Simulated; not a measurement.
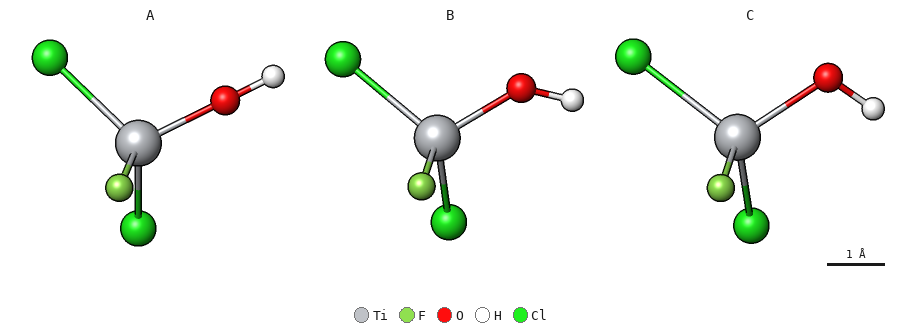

3 geometries from one relaxation of TiHOCl2F, in shuffled order. A ball-and-stick model, seen at a tilt.

The run prepares the start of a later molecular dynamics calculation, from a guessed geometry.

Theory: RHF/def2-SVP. Settings: no spin polarisation; force threshold 0.02 eV/Å; at most 40 steps.

Order the frames from highest to lowest energy.

Answer. C, B, A. They are steps 0, 4, 10, at +139.1 kJ/mol, +5.68 kJ/mol relative to the last. The H atom moves most after the best rigid fit: 0.59 Å. By element the largest moves are H 0.59 Å, O 0.42 Å, Cl 0.30 Å, F 0.13 Å, Ti 0.12 Å. Among the contacts that change: O–Ti 1.920 → 1.709 Å, Cl–Ti 2.368 → 2.202 Å, F–Ti 1.830 → 1.720 Å, H–O 1.010 → 0.946 Å. Among the angles between lasting bonds that change: Ti–O–H 109.5° → 175.7°. After 9 accepted moves (10 points after the start) the energy has fallen by 139.1 kJ/mol. The largest force component goes from 3.6 to 0.015 eV/Å. The line search rejected the trial step at point 5 of the run, counted from 0. The run took 21 s on 2 threads of Arm Neoverse V1 (shared host), peak memory 0.22 GiB.

Limits of the set-up: Hartree-Fock leaves out electron correlation.
